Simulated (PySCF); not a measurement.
C3H4OS

Input file:

```
{"job": {"kind": "nmr", "xc": "CAM-B3LYP", "basis": "pcSseg-1", "pop": false}, "charge": 0, "multiplicity": 1}
O      0.816705    -1.682540    -0.599233
C      1.066078    -0.531509    -0.830892
C      0.470449     0.634531    -0.158072
C     -0.721115     0.644435     0.431842
S     -1.871056    -0.718946     0.396162
H      1.819876    -0.248491    -1.592780
H      1.069290     1.535943    -0.165440
H     -1.109992     1.532091     0.912045
H     -1.540234    -1.165515     1.606368
```

Run with:

```sh
OMP_NUM_THREADS=1 python ens_run.py task.json out
```

Geometry: GFN2-xTB.

Level of theory: CAM-B3LYP/pcSseg-1, SCF density, gas phase, non-relativistic (PySCF).

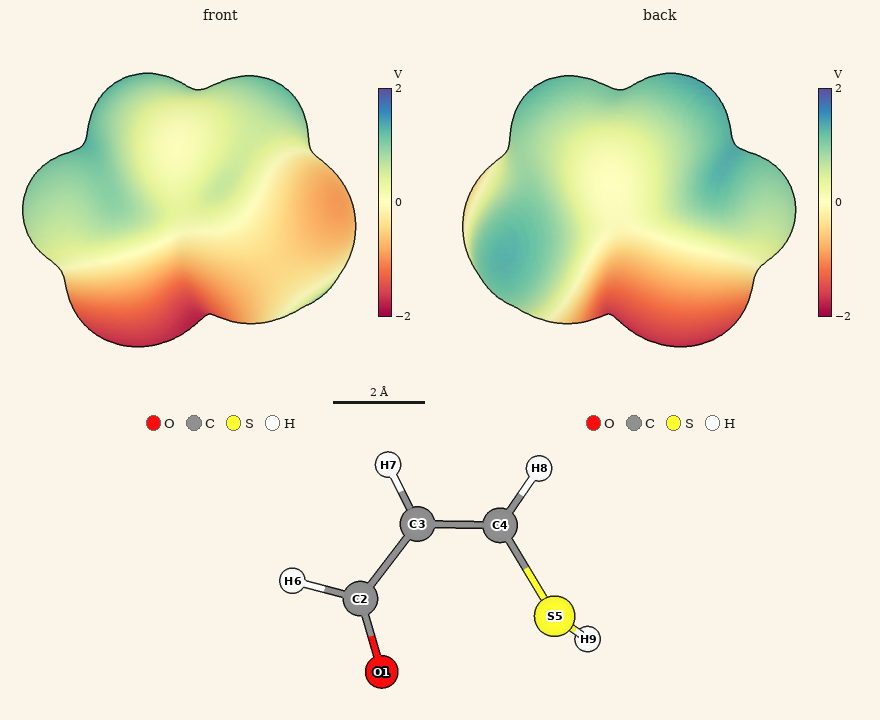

Figure 1. The molecular electrostatic potential painted on the density surface at 0.002 e/bohr³, seen from the front and from behind; the colour scale runs from red (negative) to blue (positive). The bare structure is drawn below in the same view.

Question: Where is the surface potential most negative and most positive?

Answer: The most negative region (about −1.7 V, or −39 kcal/mol for a unit charge) lies over O1, the most positive (about +1.3 V, or +30 kcal/mol for a unit charge) over C2, C3, H7 and H9. O1 is a likely acceptor of a hydrogen bond.

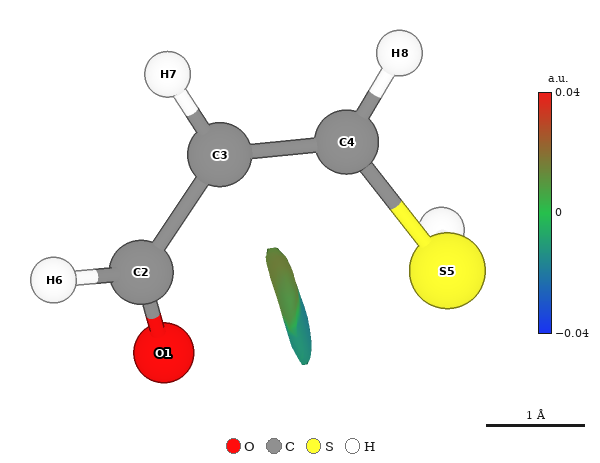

Figure 2. Non-covalent interaction (NCI) plot: the surface where the reduced density gradient is 0.5, for densities under 0.05 a.u., coloured by sign(λ₂)ρ; seen at a tilt.

Question: Identify the weak interactions.

Answer: Between S5 and C4 on one side and O1 and C2 on the other: a weak contact, attractive (blue-green) on one side and crowded (olive to red) on the other.

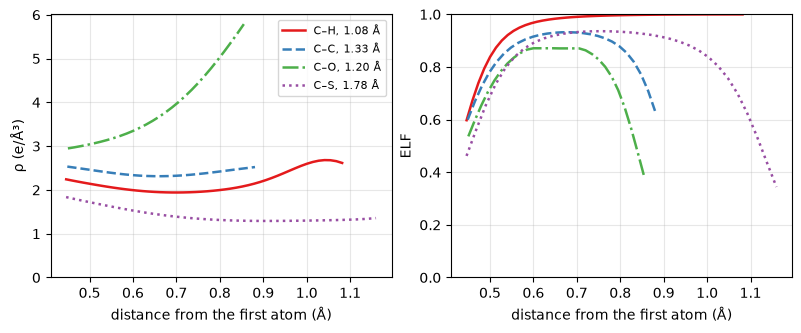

Figure 3. Electron density and electron localisation function along straight lines between neighbouring atoms. The curves leave out the atomic cores.

Question: What can be read from the curves?

Answer: C–H (1.08 Å): the density is about 2.1 e/Å³ at the midpoint; the ELF climbs to about 1 towards the hydrogen, as it does in any bond to H (an ordinary covalent bond to hydrogen).
C–C (1.33 Å): ρ is about 2.3 e/Å³ halfway; the ELF peaks at about 0.95 between the atoms: a multiple bond.
C–O (1.20 Å): ρ is about 3.3 e/Å³ halfway; the ELF peaks at about 0.85 between the atoms (a short, multiple covalent bond).
C–S (1.78 Å): ρ at the midpoint is about 1.3 e/Å³; the ELF peaks at about 0.95 between the atoms: a shared electron pair.

Timing: the CAM-B3LYP/pcSseg-1 NMR shielding run behind this (9 atoms in its input) took 11 s on one thread of Intel Xeon Platinum 8581C, with a peak memory of 0.54 GiB. The host was shared, so the time is rough.
